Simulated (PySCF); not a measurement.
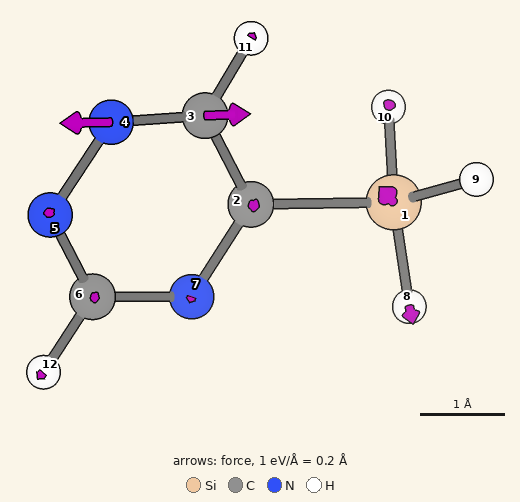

Starting geometry of C$_{3}$H$_{5}$N$_{3}$Si with the computed forces as purple arrows. Style: ball-and-stick. Shown at a tilt.

The start comes from GFN2-xTB. Its atoms were then displaced at random by about 0.01 Å.

Method: PBE0-D3(BJ)/def2-SVP geometry optimisation, gas phase (PySCF). 

Is this structure relaxed? If not, where do the atoms go?

It isn't relaxed: the largest force vector, on N4, is 3.50 eV/Å. The final displacements follow the starting forces only in part (cosine between the two patterns 0.60). The atom that moves furthest after the best rigid fit is H10 (0.062 Å). By element the largest moves are H 0.062 Å, N 0.046 Å, Si 0.044 Å, C 0.020 Å. Some distances before and after: C3–N4 1.264 → 1.326 Å, Si1–H8 1.424 → 1.487 Å, Si1–H10 1.462 → 1.494 Å, N5–C6 1.306 → 1.329 Å. Among the angles between lasting bonds that change: C2–Si1–H9 105.2° → 108.8°, H8–Si1–H9 114.1° → 110.9°, Si1–C2–C3 125.5° → 123.2°. The energy falls by 0.197 eV in 6 geometry steps.

Run time: the PBE0-D3(BJ)/def2-SVP geometry optimisation behind this (12 atoms in its input) took 41 s (wall time) on one thread of Arm Neoverse V2, with a peak memory of 0.54 GiB. The host was shared with other jobs, which can slow a run.
